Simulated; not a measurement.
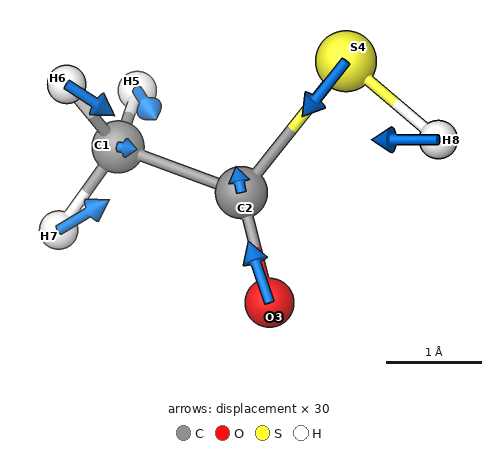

This is a relaxation of C2H4OS. The starting structure is drawn; blue arrows show the displacements, magnified 30 times. The two geometries are superimposed by the best rigid fit.

A ball-and-stick model, seen from a free direction.



The calculation used an electronic-structure code, RKS PBE0-D4/def2-TZVP.

Input file:
```yaml
crystal:
  periodic: [false, false, false]
  atoms:
    - {symbol: C, position_ang: [0.125046, 1.002123, -0.125599]}
    - {symbol: C, position_ang: [-0.104484, -0.483709, -0.308331]}
    - {symbol: O, position_ang: [-0.307450, -1.029901, -1.369451]}
    - {symbol: S, position_ang: [-0.042166, -1.389150, 1.273910]}
    - {symbol: H, position_ang: [1.115067, 1.184632, 0.339149]}
    - {symbol: H, position_ang: [-0.642731, 1.430384, 0.550080]}
    - {symbol: H, position_ang: [0.076171, 1.498674, -1.111771]}
    - {symbol: H, position_ang: [-0.280558, -2.593319, 0.684976]}
basis:
  gaussian: {orbitals: def2-TZVP}
hamiltonian: {xc: pbe0, dispersion: d4}
relax: {f_tol: 0.005, max_steps: 200}
```

Run as
```bash
dft run in.yaml --threads 2 --pin off --events-out ev --progress --plain --max-ram 4352MiB
```

Q: Describe the change and its energy.

A: After 6 geometry steps the energy has fallen by 0.98 kcal/mol. The largest force component goes from 1.3 to 0.0004 eV/Å. The largest moves after the best rigid fit, 0.026 Å, are those of S4 and H8. Largest moves by element: H 0.026 Å, S 0.026 Å, O 0.024 Å, C 0.010 Å. Some distances before and after: C2–S4 1.824 → 1.792 Å, S4–H8 1.362 → 1.342 Å, C1–H5 1.109 → 1.092 Å, C2–O3 1.211 → 1.197 Å. Cost: 26 s on 2 threads of Arm Neoverse V1, with other jobs on the host.
